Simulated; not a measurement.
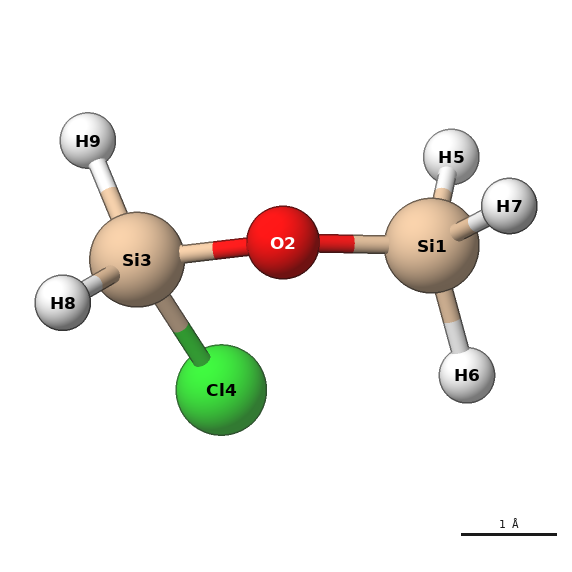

Simulated data, not a measurement (program: the program).

Numbered structure. Geometry: moved along internal coordinates away from the minimum.

Give the bond lengths.

```tsv
bond	length (Å)	order
Si1–O2	1.643	single
Si1–H5	1.485	single
Si1–H6	1.483	single
Si1–H7	1.482	single
O2–Si3	1.619	single
Si3–Cl4	2.053	single
Si3–H8	1.476	single
Si3–H9	1.479	single
```

The run behind this (9 atoms in its input) took 1.1 s of wall time on 4 threads (processor not recorded). The program was a development build.
